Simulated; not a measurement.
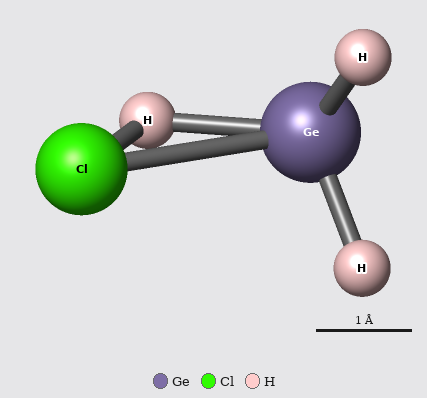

*The structure as given in the input (ball-and-stick view, seen at a tilt). Sticks mark near contacts.*

## Run report: GeH3Cl, molecular dynamics (part 1 of 3)

- system: GeH3Cl
- method: RKS r2SCAN-D4/def2-SVP

It belongs to a series of runs on one base structure; here: dynamics from the highest image of the converged band.

Log
```
Engine: dft, aarch64-unknown-linux-gnu
Functional definition: r2SCAN
  parameter k0 = 0.174
  parameter k1 = 0.065
  parameter a1 = 4.9479
  exchange = r2scan_x(k0 = k0, k1 = k1, a1 = a1)
  correlation = r2scan_c
720 factors; their error is unknown
mean field evaluation 1: about -69075.8969 eV, gradient 1.5e1 eV
mean field evaluation 2: about -69076.0288 eV, gradient 1.4e1 eV
mean field evaluation 4: about -69076.2649 eV, gradient 1.5e0 eV
mean field evaluation 8: about -69076.2750 eV, gradient 7.1e-2 eV
mean field evaluation 16: about -69076.2274 eV, gradient 2.2e-5 eV
mean field -69076.22736745 eV, -2538.5045342054 hartree, gradient 2.2e-5 eV, S^2 0.000000; 0 other end points of the search recorded, 0 dependent functions left out
the calculation of the forces begins
reference -69076.22737488 eV, -2538.5045344782 hartree; 26, 26 occupied and 39, 39 virtual orbitals, 720 factors
md step     0: t =     0.00 fs  T =   100.0 K  F+E_penalty+E_count = -69076.24408028 eV  E_kin = 0.038778 eV  conserved = -69076.20530228 eV  (28 SCF iters)
these checks for a lower state are left out or cut short: starts, cluster_reference, orbital_swaps, neighbouring_geometries, increment
720 factors; their error is unknown
mean field -69076.22691312 eV, -2538.5045175089 hartree, gradient 8.7e-5 eV, S^2 0.000000; 0 other end points of the search recorded, 0 dependent functions left out
the calculation of the forces begins
reference -69076.22692055 eV, -2538.5045177818 hartree; 26, 26 occupied and 39, 39 virtual orbitals, 720 factors
md step     1: t =     0.50 fs  T =    98.9 K  F+E_penalty+E_count = -69076.24364292 eV  E_kin = 0.038345 eV  conserved = -69076.20529808 eV  (27 SCF iters)
[... from here on the SCF iterations and repeated set-up lines of each step are left out, up to the last step ...]
md step     2: t =     1.00 fs  T =    95.8 K  F+E_penalty+E_count = -69076.24242139 eV  E_kin = 0.037134 eV  conserved = -69076.20528771 eV  (27 SCF iters)
md step     3: t =     1.50 fs  T =    91.0 K  F+E_penalty+E_count = -69076.24057850 eV  E_kin = 0.035306 eV  conserved = -69076.20527252 eV  (26 SCF iters)
md step     4: t =     2.00 fs  T =    85.4 K  F+E_penalty+E_count = -69076.23835370 eV  E_kin = 0.033099 eV  conserved = -69076.20525474 eV  (27 SCF iters)
md step     5: t =     2.50 fs  T =    79.4 K  F+E_penalty+E_count = -69076.23602792 eV  E_kin = 0.030791 eV  conserved = -69076.20523688 eV  (22 SCF iters)
md step     6: t =     3.00 fs  T =    73.9 K  F+E_penalty+E_count = -69076.23388391 eV  E_kin = 0.028663 eV  conserved = -69076.20522138 eV  (23 SCF iters)
md step     7: t =     3.50 fs  T =    69.5 K  F+E_penalty+E_count = -69076.23216725 eV  E_kin = 0.026957 eV  conserved = -69076.20521034 eV  (23 SCF iters)
md step     8: t =     4.00 fs  T =    66.7 K  F+E_penalty+E_count = -69076.23105318 eV  E_kin = 0.025848 eV  conserved = -69076.20520516 eV  (24 SCF iters)
md step     9: t =     4.50 fs  T =    65.5 K  F+E_penalty+E_count = -69076.23062392 eV  E_kin = 0.025417 eV  conserved = -69076.20520644 eV  (24 SCF iters)
md step    10: t =     5.00 fs  T =    66.1 K  F+E_penalty+E_count = -69076.23085945 eV  E_kin = 0.025646 eV  conserved = -69076.20521382 eV  (23 SCF iters)
md step    11: t =     5.50 fs  T =    68.1 K  F+E_penalty+E_count = -69076.23164272 eV  E_kin = 0.026417 eV  conserved = -69076.20522615 eV  (23 SCF iters)
md step    12: t =     6.00 fs  T =    71.0 K  F+E_penalty+E_count = -69076.23277850 eV  E_kin = 0.027537 eV  conserved = -69076.20524155 eV  (23 SCF iters)
md step    13: t =     6.50 fs  T =    74.2 K  F+E_penalty+E_count = -69076.23402277 eV  E_kin = 0.028765 eV  conserved = -69076.20525778 eV  (23 SCF iters)
md step    14: t =     7.00 fs  T =    77.0 K  F+E_penalty+E_count = -69076.23511867 eV  E_kin = 0.029846 eV  conserved = -69076.20527243 eV  (27 SCF iters)
md step    15: t =     7.50 fs  T =    78.8 K  F+E_penalty+E_count = -69076.23583431 eV  E_kin = 0.030551 eV  conserved = -69076.20528342 eV  (27 SCF iters)
md step    16: t =     8.00 fs  T =    79.2 K  F+E_penalty+E_count = -69076.23599712 eV  E_kin = 0.030708 eV  conserved = -69076.20528919 eV  (27 SCF iters)
md step    17: t =     8.50 fs  T =    78.0 K  F+E_penalty+E_count = -69076.23551987 eV  E_kin = 0.030232 eV  conserved = -69076.20528827 eV  (27 SCF iters)
md step    18: t =     9.00 fs  T =    75.1 K  F+E_penalty+E_count = -69076.23441774 eV  E_kin = 0.029137 eV  conserved = -69076.20528104 eV  (27 SCF iters)
md step    19: t =     9.50 fs  T =    71.0 K  F+E_penalty+E_count = -69076.23280777 eV  E_kin = 0.027540 eV  conserved = -69076.20526825 eV  (27 SCF iters)
md step    20: t =    10.00 fs  T =    66.1 K  F+E_penalty+E_count = -69076.23089558 eV  E_kin = 0.025644 eV  conserved = -69076.20525159 eV  (27 SCF iters)
md step    21: t =    10.50 fs  T =    61.2 K  F+E_penalty+E_count = -69076.22894703 eV  E_kin = 0.023713 eV  conserved = -69076.20523358 eV  (23 SCF iters)
md step    22: t =    11.00 fs  T =    56.8 K  F+E_penalty+E_count = -69076.22724855 eV  E_kin = 0.022031 eV  conserved = -69076.20521706 eV  (26 SCF iters)
md step    23: t =    11.50 fs  T =    53.8 K  F+E_penalty+E_count = -69076.22606213 eV  E_kin = 0.020857 eV  conserved = -69076.20520478 eV  (24 SCF iters)
md step    24: t =    12.00 fs  T =    52.6 K  F+E_penalty+E_count = -69076.22558221 eV  E_kin = 0.020383 eV  conserved = -69076.20519887 eV  (24 SCF iters)
md step    25: t =    12.50 fs  T =    53.4 K  F+E_penalty+E_count = -69076.22590227 eV  E_kin = 0.020702 eV  conserved = -69076.20520042 eV  (24 SCF iters)
md step    26: t =    13.00 fs  T =    56.2 K  F+E_penalty+E_count = -69076.22699772 eV  E_kin = 0.021788 eV  conserved = -69076.20520925 eV  (24 SCF iters)
md step    27: t =    13.50 fs  T =    60.6 K  F+E_penalty+E_count = -69076.22872879 eV  E_kin = 0.023505 eV  conserved = -69076.20522396 eV  (24 SCF iters)
md step    28: t =    14.00 fs  T =    66.1 K  F+E_penalty+E_count = -69076.23086289 eV  E_kin = 0.025621 eV  conserved = -69076.20524209 eV  (23 SCF iters)
md step    29: t =    14.50 fs  T =    71.8 K  F+E_penalty+E_count = -69076.23311255 eV  E_kin = 0.027852 eV  conserved = -69076.20526073 eV  (27 SCF iters)
md step    30: t =    15.00 fs  T =    77.1 K  F+E_penalty+E_count = -69076.23518138 eV  E_kin = 0.029904 eV  conserved = -69076.20527697 eV  (27 SCF iters)
md step    31: t =    15.50 fs  T =    81.3 K  F+E_penalty+E_count = -69076.23681018 eV  E_kin = 0.031522 eV  conserved = -69076.20528836 eV  (27 SCF iters)
md step    32: t =    16.00 fs  T =    83.9 K  F+E_penalty+E_count = -69076.23781565 eV  E_kin = 0.032522 eV  conserved = -69076.20529357 eV  (27 SCF iters)
md step    33: t =    16.50 fs  T =    84.6 K  F+E_penalty+E_count = -69076.23811476 eV  E_kin = 0.032823 eV  conserved = -69076.20529166 eV  (28 SCF iters)
md step    34: t =    17.00 fs  T =    83.7 K  F+E_penalty+E_count = -69076.23773491 eV  E_kin = 0.032452 eV  conserved = -69076.20528316 eV  (27 SCF iters)
md step    35: t =    17.50 fs  T =    81.3 K  F+E_penalty+E_count = -69076.23680636 eV  E_kin = 0.031537 eV  conserved = -69076.20526982 eV  (27 SCF iters)
md step    36: t =    18.00 fs  T =    78.1 K  F+E_penalty+E_count = -69076.23553957 eV  E_kin = 0.030286 eV  conserved = -69076.20525338 eV  (27 SCF iters)
md step    37: t =    18.50 fs  T =    74.7 K  F+E_penalty+E_count = -69076.23419379 eV  E_kin = 0.028957 eV  conserved = -69076.20523633 eV  (27 SCF iters)
md step    38: t =    19.00 fs  T =    71.7 K  F+E_penalty+E_count = -69076.23303864 eV  E_kin = 0.027817 eV  conserved = -69076.20522118 eV  (27 SCF iters)
md step    39: t =    19.50 fs  T =    69.9 K  F+E_penalty+E_count = -69076.23231537 eV  E_kin = 0.027106 eV  conserved = -69076.20520984 eV  (24 SCF iters)
md step    40: t =    20.00 fs  T =    69.6 K  F+E_penalty+E_count = -69076.23220403 eV  E_kin = 0.027000 eV  conserved = -69076.20520393 eV  (24 SCF iters)
md step    41: t =    20.50 fs  T =    71.2 K  F+E_penalty+E_count = -69076.23279888 eV  E_kin = 0.027595 eV  conserved = -69076.20520412 eV  (24 SCF iters)
md step    42: t =    21.00 fs  T =    74.5 K  F+E_penalty+E_count = -69076.23409649 eV  E_kin = 0.028887 eV  conserved = -69076.20520981 eV  (24 SCF iters)
md step    43: t =    21.50 fs  T =    79.4 K  F+E_penalty+E_count = -69076.23599972 eV  E_kin = 0.030779 eV  conserved = -69076.20522108 eV  (26 SCF iters)
md step    44: t =    22.00 fs  T =    85.3 K  F+E_penalty+E_count = -69076.23832942 eV  E_kin = 0.033094 eV  conserved = -69076.20523580 eV  (27 SCF iters)
md step    45: t =    22.50 fs  T =    91.8 K  F+E_penalty+E_count = -69076.24085218 eV  E_kin = 0.035600 eV  conserved = -69076.20525215 eV  (28 SCF iters)
md step    46: t =    23.00 fs  T =    98.1 K  F+E_penalty+E_count = -69076.24331104 eV  E_kin = 0.038043 eV  conserved = -69076.20526757 eV  (27 SCF iters)
md step    47: t =    23.50 fs  T =   103.6 K  F+E_penalty+E_count = -69076.24546139 eV  E_kin = 0.040181 eV  conserved = -69076.20528038 eV  (27 SCF iters)
md step    48: t =    24.00 fs  T =   107.8 K  F+E_penalty+E_count = -69076.24710240 eV  E_kin = 0.041814 eV  conserved = -69076.20528855 eV  (27 SCF iters)
md step    49: t =    24.50 fs  T =   110.4 K  F+E_penalty+E_count = -69076.24810522 eV  E_kin = 0.042814 eV  conserved = -69076.20529110 eV  (27 SCF iters)
md step    50: t =    25.00 fs  T =   111.3 K  F+E_penalty+E_count = -69076.24843031 eV  E_kin = 0.043143 eV  conserved = -69076.20528762 eV  (27 SCF iters)
md step    51: t =    25.50 fs  T =   110.5 K  F+E_penalty+E_count = -69076.24813381 eV  E_kin = 0.042856 eV  conserved = -69076.20527816 eV  (27 SCF iters)
md step    52: t =    26.00 fs  T =   108.6 K  F+E_penalty+E_count = -69076.24736228 eV  E_kin = 0.042098 eV  conserved = -69076.20526440 eV  (27 SCF iters)
md step    53: t =    26.50 fs  T =   105.9 K  F+E_penalty+E_count = -69076.24633227 eV  E_kin = 0.041084 eV  conserved = -69076.20524829 eV  (27 SCF iters)
md step    54: t =    27.00 fs  T =   103.3 K  F+E_penalty+E_count = -69076.24530007 eV  E_kin = 0.040068 eV  conserved = -69076.20523197 eV  (27 SCF iters)
md step    55: t =    27.50 fs  T =   101.4 K  F+E_penalty+E_count = -69076.24452462 eV  E_kin = 0.039307 eV  conserved = -69076.20521797 eV  (25 SCF iters)
md step    56: t =    28.00 fs  T =   100.6 K  F+E_penalty+E_count = -69076.24422760 eV  E_kin = 0.039019 eV  conserved = -69076.20520851 eV  (26 SCF iters)
md step    57: t =    28.50 fs  T =   101.5 K  F+E_penalty+E_count = -69076.24455853 eV  E_kin = 0.039353 eV  conserved = -69076.20520511 eV  (26 SCF iters)
md step    58: t =    29.00 fs  T =   104.1 K  F+E_penalty+E_count = -69076.24557052 eV  E_kin = 0.040362 eV  conserved = -69076.20520817 eV  (26 SCF iters)
md step    59: t =    29.50 fs  T =   108.3 K  F+E_penalty+E_count = -69076.24721212 eV  E_kin = 0.041995 eV  conserved = -69076.20521741 eV  (26 SCF iters)
md step    60: t =    30.00 fs  T =   113.7 K  F+E_penalty+E_count = -69076.24933506 eV  E_kin = 0.044104 eV  conserved = -69076.20523124 eV  (25 SCF iters)
md step    61: t =    30.50 fs  T =   119.8 K  F+E_penalty+E_count = -69076.25171857 eV  E_kin = 0.046471 eV  conserved = -69076.20524734 eV  (26 SCF iters)
md step    62: t =    31.00 fs  T =   126.0 K  F+E_penalty+E_count = -69076.25410450 eV  E_kin = 0.048841 eV  conserved = -69076.20526327 eV  (26 SCF iters)
md step    63: t =    31.50 fs  T =   131.4 K  F+E_penalty+E_count = -69076.25623686 eV  E_kin = 0.050960 eV  conserved = -69076.20527680 eV  (27 SCF iters)
md step    64: t =    32.00 fs  T =   135.7 K  F+E_penalty+E_count = -69076.25789880 eV  E_kin = 0.052613 eV  conserved = -69076.20528572 eV  (26 SCF iters)
md step    65: t =    32.50 fs  T =   138.4 K  F+E_penalty+E_count = -69076.25894346 eV  E_kin = 0.053654 eV  conserved = -69076.20528909 eV  (27 SCF iters)
md step    66: t =    33.00 fs  T =   139.3 K  F+E_penalty+E_count = -69076.25931139 eV  E_kin = 0.054025 eV  conserved = -69076.20528662 eV  (27 SCF iters)
md step    67: t =    33.50 fs  T =   138.6 K  F+E_penalty+E_count = -69076.25903571 eV  E_kin = 0.053757 eV  conserved = -69076.20527884 eV  (27 SCF iters)
md step    68: t =    34.00 fs  T =   136.6 K  F+E_penalty+E_count = -69076.25823419 eV  E_kin = 0.052967 eV  conserved = -69076.20526696 eV  (27 SCF iters)
md step    69: t =    34.50 fs  T =   133.7 K  F+E_penalty+E_count = -69076.25709036 eV  E_kin = 0.051838 eV  conserved = -69076.20525266 eV  (27 SCF iters)
md step    70: t =    35.00 fs  T =   130.5 K  F+E_penalty+E_count = -69076.25582675 eV  E_kin = 0.050589 eV  conserved = -69076.20523777 eV  (26 SCF iters)
md step    71: t =    35.50 fs  T =   127.5 K  F+E_penalty+E_count = -69076.25467448 eV  E_kin = 0.049450 eV  conserved = -69076.20522430 eV  (27 SCF iters)
md step    72: t =    36.00 fs  T =   125.4 K  F+E_penalty+E_count = -69076.25384243 eV  E_kin = 0.048628 eV  conserved = -69076.20521415 eV  (27 SCF iters)
md step    73: t =    36.50 fs  T =   124.5 K  F+E_penalty+E_count = -69076.25348968 eV  E_kin = 0.048281 eV  conserved = -69076.20520841 eV  (27 SCF iters)
md step    74: t =    37.00 fs  T =   125.1 K  F+E_penalty+E_count = -69076.25370674 eV  E_kin = 0.048498 eV  conserved = -69076.20520833 eV  (27 SCF iters)
md step    75: t =    37.50 fs  T =   127.1 K  F+E_penalty+E_count = -69076.25450196 eV  E_kin = 0.049290 eV  conserved = -69076.20521230 eV  (26 SCF iters)
md step    76: t =    38.00 fs  T =   130.4 K  F+E_penalty+E_count = -69076.25580634 eV  E_kin = 0.050585 eV  conserved = -69076.20522098 eV  (25 SCF iters)
md step    77: t =    38.50 fs  T =   134.7 K  F+E_penalty+E_count = -69076.25747909 eV  E_kin = 0.052246 eV  conserved = -69076.20523298 eV  (26 SCF iters)
md step    78: t =    39.00 fs  T =   139.5 K  F+E_penalty+E_count = -69076.25932798 eV  E_kin = 0.054081 eV  conserved = -69076.20524677 eV  (26 SCF iters)
md step    79: t =    39.50 fs  T =   144.1 K  F+E_penalty+E_count = -69076.26113379 eV  E_kin = 0.055873 eV  conserved = -69076.20526046 eV  (26 SCF iters)
md step    80: t =    40.00 fs  T =   148.0 K  F+E_penalty+E_count = -69076.26267904 eV  E_kin = 0.057407 eV  conserved = -69076.20527234 eV  (26 SCF iters)
md step    81: t =    40.50 fs  T =   150.8 K  F+E_penalty+E_count = -69076.26377597 eV  E_kin = 0.058495 eV  conserved = -69076.20528077 eV  (25 SCF iters)
md step    82: t =    41.00 fs  T =   152.2 K  F+E_penalty+E_count = -69076.26429217 eV  E_kin = 0.059008 eV  conserved = -69076.20528453 eV  (25 SCF iters)
md step    83: t =    41.50 fs  T =   151.9 K  F+E_penalty+E_count = -69076.26416998 eV  E_kin = 0.058887 eV  conserved = -69076.20528291 eV  (26 SCF iters)
md step    84: t =    42.00 fs  T =   150.0 K  F+E_penalty+E_count = -69076.26343728 eV  E_kin = 0.058161 eV  conserved = -69076.20527589 eV  (26 SCF iters)
md step    85: t =    42.50 fs  T =   146.8 K  F+E_penalty+E_count = -69076.26220790 eV  E_kin = 0.056944 eV  conserved = -69076.20526430 eV  (25 SCF iters)
md step    86: t =    43.00 fs  T =   142.9 K  F+E_penalty+E_count = -69076.26066952 eV  E_kin = 0.055420 eV  conserved = -69076.20524925 eV  (25 SCF iters)
md step    87: t =    43.50 fs  T =   138.8 K  F+E_penalty+E_count = -69076.25906171 eV  E_kin = 0.053829 eV  conserved = -69076.20523277 eV  (25 SCF iters)
md step    88: t =    44.00 fs  T =   135.2 K  F+E_penalty+E_count = -69076.25764382 eV  E_kin = 0.052426 eV  conserved = -69076.20521744 eV  (25 SCF iters)
md step    89: t =    44.50 fs  T =   132.7 K  F+E_penalty+E_count = -69076.25665749 eV  E_kin = 0.051452 eV  conserved = -69076.20520559 eV  (25 SCF iters)
md step    90: t =    45.00 fs  T =   131.8 K  F+E_penalty+E_count = -69076.25629008 eV  E_kin = 0.051091 eV  conserved = -69076.20519899 eV  (26 SCF iters)
md step    91: t =    45.50 fs  T =   132.7 K  F+E_penalty+E_count = -69076.25664525 eV  E_kin = 0.051446 eV  conserved = -69076.20519879 eV  (25 SCF iters)
md step    92: t =    46.00 fs  T =   135.4 K  F+E_penalty+E_count = -69076.25772533 eV  E_kin = 0.052520 eV  conserved = -69076.20520504 eV  (25 SCF iters)
md step    93: t =    46.50 fs  T =   139.8 K  F+E_penalty+E_count = -69076.25943000 eV  E_kin = 0.054213 eV  conserved = -69076.20521682 eV  (26 SCF iters)
md step    94: t =    47.00 fs  T =   145.3 K  F+E_penalty+E_count = -69076.26157144 eV  E_kin = 0.056339 eV  conserved = -69076.20523233 eV  (26 SCF iters)
md step    95: t =    47.50 fs  T =   151.3 K  F+E_penalty+E_count = -69076.26390348 eV  E_kin = 0.058654 eV  conserved = -69076.20524917 eV  (26 SCF iters)
md step    96: t =    48.00 fs  T =   157.0 K  F+E_penalty+E_count = -69076.26615977 eV  E_kin = 0.060895 eV  conserved = -69076.20526458 eV  (26 SCF iters)
```

Timing: the r2SCAN-D4/def2-SVP dynamics run behind this (5 atoms in its input) needed 8.2 min of wall time on one thread of Arm Neoverse V2, with a peak memory of 0.11 GiB. Command: `dft run input.yaml --threads 1 --pin off --max-ram 2048MiB --backend cpu --events-out ev --progress --plain --runs-dir out`. The host was shared, and the program was a development build.
